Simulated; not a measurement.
Run report: W2S, single-point calculation

- system: W2S (Fd-3m, 6 atoms in the cell)
- method: DFT PBE, scalar-relativistic, plane waves, PAW, no spin polarisation

The structure was made by swapping elements on the sites of another compound; it need not be a known phase. It belongs to a series of runs on one base structure; here: cubic Laves (C15) type (Fd-3m, No. 227). Figures and captions count atoms from 1; the log counts them from 0 in places.

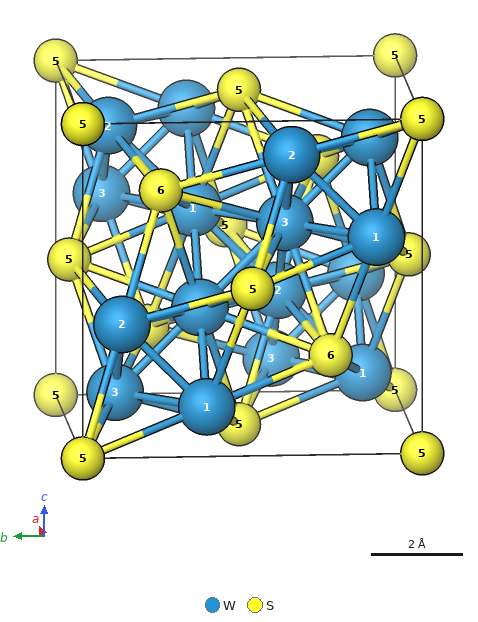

Fig. 1: The structure (ball-and-stick view of the cell 4 times as large as that of the calculation, set on its symmetry axes, seen at an oblique angle; atoms are numbered from 1 in the order of the input).

**Input file**
```yaml
crystal:
  lattice:
    - [0.0, 3.768893117, 3.768893117]
    - [3.768893117, 0.0, 3.768893117]
    - [3.768893117, 3.768893117, 0.0]
  atoms:
    - { symbol: W, position: [0.625, 0.625, 0.625] }
    - { symbol: W, position: [0.125, 0.625, 0.625] }
    - { symbol: W, position: [0.625, 0.625, 0.125] }
    - { symbol: W, position: [0.625, 0.125, 0.625] }
    - { symbol: S, position: [0.0, 0.0, 0.0] }
    - { symbol: S, position: [0.25, 0.25, 0.25] }
basis:
  ecutwfc: 420
kpoints:
  mp_grid: { grid: [4, 4, 4] }
hamiltonian:
  xc: pbe
scf:
  occupations: { method: gaussian, width: 0.1 }
  lower_state_search: "off"
output:
  forces: true
  stress: true
  eigenvalues: true
```

Run on 1 thread of Arm Neoverse V1, 24 GiB of memory available, shared host.

Launched with:
```bash
dft run input.yaml --threads 1 --pin off --max-ram 2560MiB --backend cpu --events-out ev --progress --plain --runs-dir out
```

**The program's output**
```
Engine: dft, aarch64-unknown-linux-gnu
Pseudopotentials: kind: paw
Pseudopotential: W, paw, valence charge 14, recommended cutoff 420 eV (normal), W.paw
Pseudopotential: S, paw, valence charge 6, recommended cutoff 420 eV (normal), S.paw
Functional definition: PBE
  parameter kappa = 0.804
  parameter beta = 0.06672455060314922
  exchange = pbe_x(kappa = kappa, mu = beta*pi^2/3)
  correlation = pbe_c(beta = beta)
Crystal: 6 atoms, lattice volume = 107.071 Å³
Basis set: ecut = 420 eV, 2085 PW (Γ), exchange–correlation on 72×72×72 points (8 copies of the dense FFT grid, shifted against one another)
Bands: 41, of which v1, the nominal top of the filled ones, is band 34 counted from 1 (33 counted from 0)
Symmetry: 48 space group operations
Space group: Fd-3m (ITA 227), of the structure as read, at distance tolerance 4.7e-5 Å
k-points: 8 of 64
Non-local potential: W, projectors of the file, l = 0: 3, l = 1: 2, l = 2: 2, l = 3: 1
Non-local potential: S, projectors of the file, l = 0: 2, l = 1: 2, l = 2: 2
PAW form: soft (Blöchl's): semilocal exchange-correlation on the pseudo side does not see the compensation charge
PAW one-centre angular grid: W, 590 points (default); XC on 64 Gauss nodes
PAW one-centre angular grid: S, 110 points (default); XC on 64 Gauss nodes
Initial density: superposition of atomic densities (neutral atoms: chi_scale 0, normalization atom), corrected by the library's trained network
Initial wavefunctions: pseudopotential atomic-orbital guess
Functional: x = pbe(κ = 0.804, μ = 0.2195149727645171), c = pbe(β = 0.06672455060314922)
SCF iter   1: F=—  HF=-43335.668889 eV  |F-HF|=—  |Δ(HF+E_count)|=         —  Δρ=1.00e-2  dr2=2.66e-1  ethr=1.77e-3  ⟨swp⟩=5.4  Hψ=1278  notcnv=0
preconditioner: auto → Kerker (q_TF=auto, 2.529 Å⁻¹)  [metal: Δε(μ)=0.089 eV  Ē_g=5.595 eV  σ=0.100 eV  W_gap=0.43  n_scr=26 (ndim 8)  ℏωp=21.5 eV  f_vac=0.000  D(μ)=10.56/eV (n_scr^D=136)]
SCF iter   2: F=—  HF=-43335.636201 eV  |F-HF|=—  |Δ(HF+E_count)|=   3.27e-2  Δρ=5.42e-3  dr2=8.85e-2  ethr=3.91e-4  ⟨swp⟩=1.0  Hψ=392  notcnv=0
SCF iter   3: F=—  HF=-43335.621113 eV  |F-HF|=—  |Δ(HF+E_count)|=   1.51e-2  Δρ=8.09e-4  dr2=1.44e-3  ethr=1.30e-4  ⟨swp⟩=2.0  Hψ=417  notcnv=0
SCF iter   4: F=—  HF=-43335.620762 eV  |F-HF|=—  |Δ(HF+E_count)|=   3.51e-4  Δρ=1.40e-4  dr2=2.75e-5  ethr=2.12e-6  ⟨swp⟩=2.0  Hψ=461  notcnv=0
SCF iter   5: F=—  HF=-43335.620688 eV  |F-HF|=—  |Δ(HF+E_count)|=   7.46e-5  Δρ=3.86e-5  dr2=1.52e-6  ethr=4.04e-8  ⟨swp⟩=2.6  Hψ=461  notcnv=0
SCF iter   6: F=-43335.620688 eV  HF=-43335.620688 eV  |F-HF|=1.65e-8  |Δ(HF+E_count)|=   4.63e-7  Δρ=6.29e-6  dr2=3.02e-8  ethr=1.47e-10  ⟨swp⟩=10.0  Hψ=1435  notcnv=0
SCF 1 converged in 6 iterations: F = -43335.620688 eV  dr2 = 3.02e-8
  greatest PAW one-centre occupation: 0.999 electrons in one spin orbital (limit 2), on the W atom at site 2 (counted from 0), in its partial waves of l = 0
SCF converged after 6 iterations
Free energy (F): -43335.620688 eV
Harris-Foulkes:  -43335.620688 eV  (|F-HF|=1.65e-8)
Internal energy: -43335.561787 eV  (E = F + TS)
E sigma→0 (E₀):  -43335.591238 eV
Entropy (-TS):   -0.058901 eV (-9.817 meV/atom)
Fermi energy:    16.141248 eV
--- Per-component energies (eV) ---
  E_band       = -578.476419
  E_kinetic    = 2001.172839
  E_local      = -4018.401034  (includes V_loc(G=0)·N_el)
  E_nonlocal   = 70.628680
  E_hartree    = 1499.455568
  E_xc         = -1253.346390
  E_vxc        = -1119.025499  (∫ρ·V_xc dr)
  E_paw        = -35452.105183  (= ΣΔE_a)
  E_vpaw       = -511.761161  (= ΣTr[D̂ρ^β])
  E_aug_tail   = -0.000227  (compensation charges beyond the density's cutoff)
  E_ewald      = -6182.966039
  E_smearing   = -0.058901  (= −TS)
  E_closure    = 0.000000  (closes the sum)
  Σ components = -43335.620688   (vs F -43335.620688, Δ=0.00e0)
--- Forces (eV/Å), atoms counted from 1 ---
  atom   1  W      0.00000000    -0.00000000     0.00000000
  atom   2  W      0.00000000    -0.00000000    -0.00000000
  atom   3  W      0.00000000     0.00000000     0.00000000
  atom   4  W      0.00000000     0.00000000    -0.00000000
  atom   5  S     -0.00000000     0.00000000    -0.00000000
  atom   6  S     -0.00000000     0.00000000     0.00000000
  max |Σ_I F_I| component: 3.15e-16 eV/Å
--- Stress (GPa, compression-positive) ---
       -3.321711      -0.000000      -0.000000
        0.000000      -3.321711      -0.000000
       -0.000000       0.000000      -3.321711
  P = ⅓ Tr σ = -3.3217 GPa (-33.217 kbar)
--- Band table (eV; the first three rows and the last of 8) ---
  k-point 0: bands = ["-58.0510", "-57.8839", "-57.8839", "-57.8839", "-23.3565", "-22.6914", "-22.6914", "-22.6914", "-22.4896", "-22.4896", "-21.8750", "-21.8750", "-21.8750", "-21.5319", "-21.5319", "-21.5319", "1.4691", "3.4659", "8.4728", "9.9588", "9.9588", "9.9588", "11.4388", "11.4388", "11.4388", "12.5715", "12.5715", "12.5715", "13.1275", "13.1275", "13.8080", "17.0785", "17.0785", "17.0785", "18.0885", "18.0885", "18.0885", "18.1267", "18.1267", "18.1267", "18.4157"]
  k-point 1: bands = ["-58.0337", "-57.9016", "-57.8839", "-57.8839", "-23.2139", "-22.6334", "-22.6333", "-22.6333", "-22.4408", "-22.4408", "-21.9674", "-21.9674", "-21.8749", "-21.7700", "-21.5582", "-21.5582", "1.7317", "3.1838", "8.8062", "10.2469", "10.2469", "10.4030", "11.1737", "11.5563", "11.5563", "12.5178", "12.5891", "12.5891", "13.7278", "13.7278", "15.3092", "15.8814", "15.8814", "16.3145", "16.8400", "17.5032", "17.5032", "18.0203", "18.0559", "18.0559", "18.3949"]
  k-point 2: bands = ["-58.0096", "-57.9261", "-57.8839", "-57.8839", "-23.0658", "-22.5949", "-22.5949", "-22.3798", "-22.2547", "-22.2547", "-22.2089", "-22.1843", "-22.1843", "-21.8748", "-21.5776", "-21.5776", "2.1130", "2.8216", "8.5799", "10.6250", "10.6250", "10.7862", "11.5802", "11.5802", "12.6251", "12.6251", "13.0599", "13.2347", "14.1527", "14.6143", "14.9576", "14.9576", "15.0792", "15.0792", "16.1959", "16.6939", "16.6939", "17.1548", "17.1548", "17.8187", "17.9189"]
  k-point 7: bands = ["-57.9680", "-57.9680", "-57.8839", "-57.8839", "-22.7202", "-22.7202", "-22.4990", "-22.4990", "-22.2544", "-22.2544", "-22.2416", "-22.2416", "-21.9982", "-21.9982", "-21.6832", "-21.6832", "2.4954", "2.4954", "9.3831", "9.3831", "11.2727", "11.2727", "11.9424", "11.9424", "12.6200", "12.6200", "13.0928", "13.0928", "14.4366", "14.4366", "14.8131", "14.8131", "15.5642", "15.5642", "16.0976", "16.0976", "16.3816", "16.3816", "16.8490", "16.8490", "18.2528"]
```

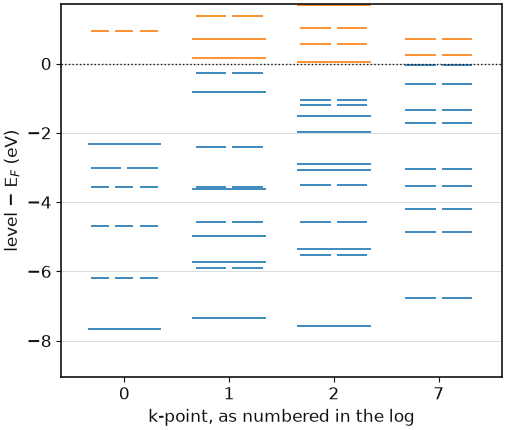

Fig. 2: Kohn–Sham levels near the Fermi level (dotted) at the few k-points that the log prints; levels within 0.02 eV of each other stand side by side. The system is metallic on the full mesh.

**Results in brief**

| quantity | value |
| --- | --- |
| outcome | converged |
| space group (tolerance 0.01 Å) | Fd-3m (227) |
| electrons treated | 68 |
| free energy | −43335.6207 eV |
| Fermi energy | 16.141 eV |
| gap on the k-point mesh | none (metallic) |
| pressure | −3.32 GPa |
| largest force (length of the vector) | under 0.001 eV/Å |
| wall time | 2.3 s |
| peak memory | 0.34 GiB |

**Notes**

Spin–orbit coupling is left out, which matters for W.
